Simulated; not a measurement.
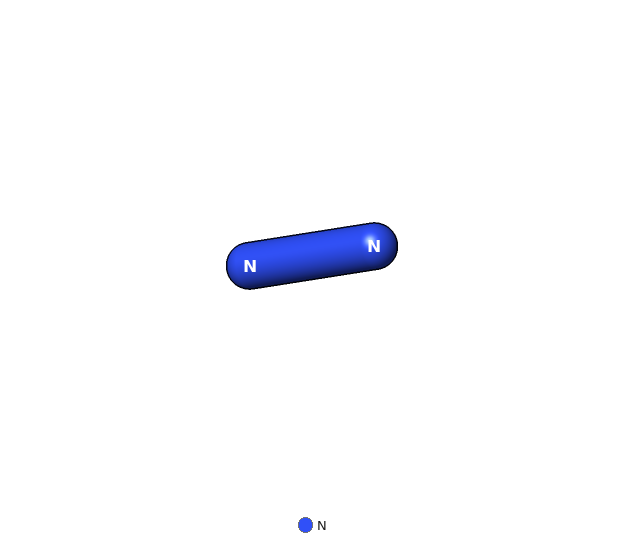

Computed geometry: PBE0-D4/def2-TZVP optimisation. No frequency run is at hand to confirm it as a minimum. Method: RHF-CCSD(T), frozen core/def2-TZVPPD.

### What is the T1 diagnostic?

0.013.

Cost: the CCSD(T)/def2-TZVPPD run behind this (2 atoms in its input) took 1.3 s of wall time on 2 threads (processor not recorded). The program was a development build.
